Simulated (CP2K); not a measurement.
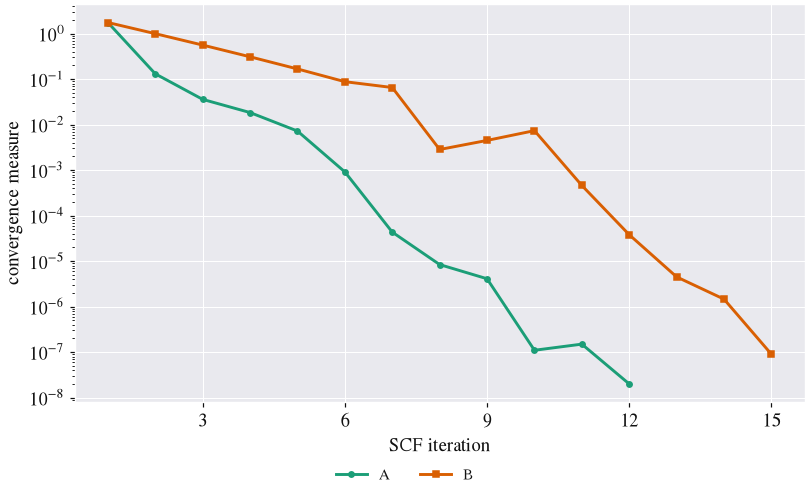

Two SCF runs that differ in one setting.
System: AgClH2O (SMILES [OH2+][Ag-][Cl]).
Method: RHF PM6 (CP2K 2026.2).

A: alpha set to 1.0 (from 0.4)
B: usual settings

> How did each SCF end?

Run A converged in 12 iterations. Run B converged in 15 iterations. CP2K mixes the density linearly, with weight alpha, until the error falls below EPS_DIIS, and only then turns to DIIS. That happens at step 7 with the usual settings and at step 4 in the changed run. Both end at the same energy within 1 meV.

Timing: of two timed runs behind this (inputs of 5 atoms), the shorter took 0.93 s of wall time and the longer 1 s, on one thread of Intel Xeon 6975P-C (Granite Rapids). The hosts were shared with other jobs.
